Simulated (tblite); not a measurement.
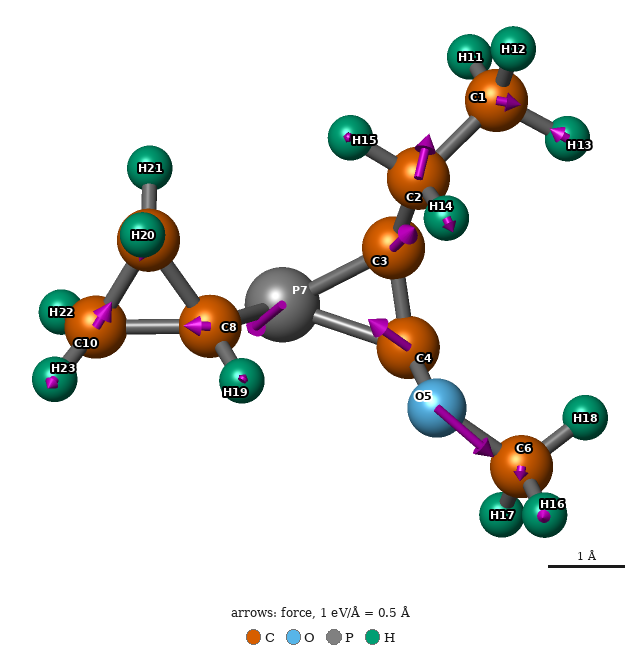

Starting geometry of C8H13OP with the computed forces as purple arrows. A ball-and-stick model, seen face on.

Level of theory: GFN2-xTB geometry optimisation, gas phase (tblite 0.8.0). 

Q: What follows when this structure is relaxed?

A: It isn't relaxed: the largest force vector, on the P atom, is 2.14 eV/Å. The final displacements have little in common with the starting forces (cosine between the two patterns 0.09). An H atom moves most after the best rigid fit: 2.57 Å. Largest moves by element: H 2.57 Å, C 1.13 Å, P 0.87 Å, O 0.74 Å. Some distances before and after: C–P 1.779 → 1.844 Å, C–P 1.828 → 1.861 Å, C–O 1.350 → 1.327 Å, C–C 1.336 → 1.315 Å. Among the angles between lasting bonds that change: C–C–O 123.9° → 145.3°, C–C–C 130.6° → 148.0°, O–C–P 131.1° → 145.0°. Among other motions, torsion angles change about C–P by about 45°. Over 211 geometry steps the energy falls by 138.8 kJ/mol.
